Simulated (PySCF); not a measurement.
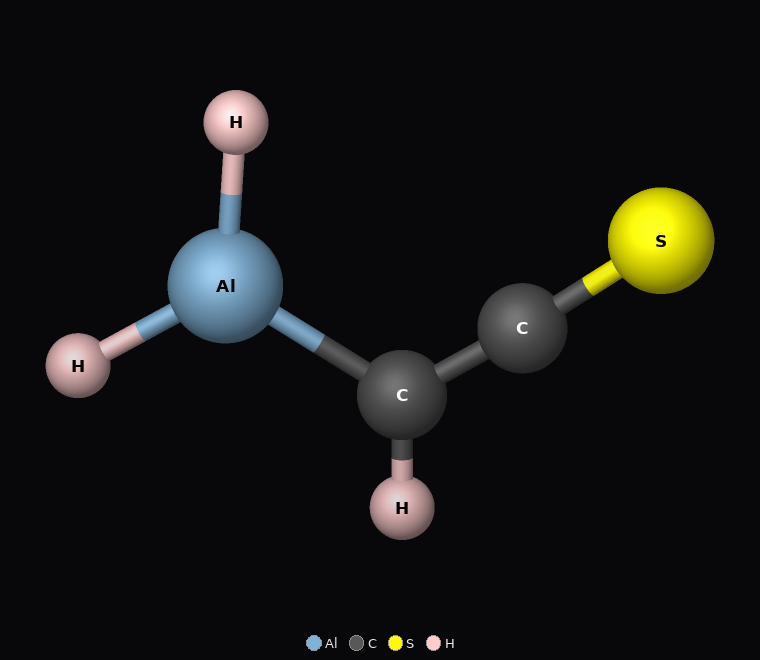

Computed geometry: PBE0-D4/def2-TZVP optimisation. No frequency run is at hand to confirm it as a minimum. Properties computed with RKS B3LYP-D4/def2-TZVPP, density fitting (PySCF 2.14.0).

Q: What is the dispersion correction?

A: −24.4 kJ/mol.

Time and hardware: the B3LYP-D4/def2-TZVPP run behind this (7 atoms in its input) took 8.3 s (wall time) on 2 threads of Intel Xeon 6975P-C. The host was shared with other jobs.
